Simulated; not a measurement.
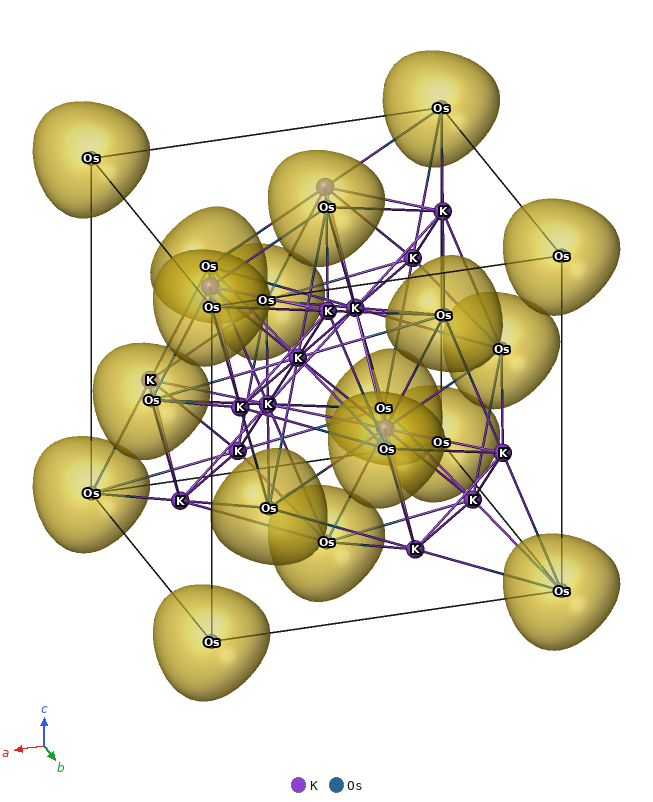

Figure. K2Os. Isosurface of the spin density at +0.04 e/Å³ (yellow), seen at an oblique angle. Sticks mark near contacts.

Space group I4₁/amd; a structure generated by program, which may or may not match a known phase; spin-polarised.

Theory: DFT PBE, scalar-relativistic, plane waves, PAW.

The density is the valence pseudo-density of a PAW calculation; it isn't the true density close to the nuclei.

> Where is the spin, and how is it ordered?

The largest spin moments sit on Os: +2.1 μB (×8) in one cell of 24 atoms: parallel main moments (a ferromagnetic arrangement) in this solution. The cell of the calculation (6 atoms) carries 4.0 μB of net spin moment.

Run time: the PBE cell relaxation behind this (6 atoms in its input) took 3.7 min on one thread of Intel Xeon 6975P-C (Granite Rapids), with a peak memory of 1.2 GiB. The host was shared with other jobs. The program was a development build.
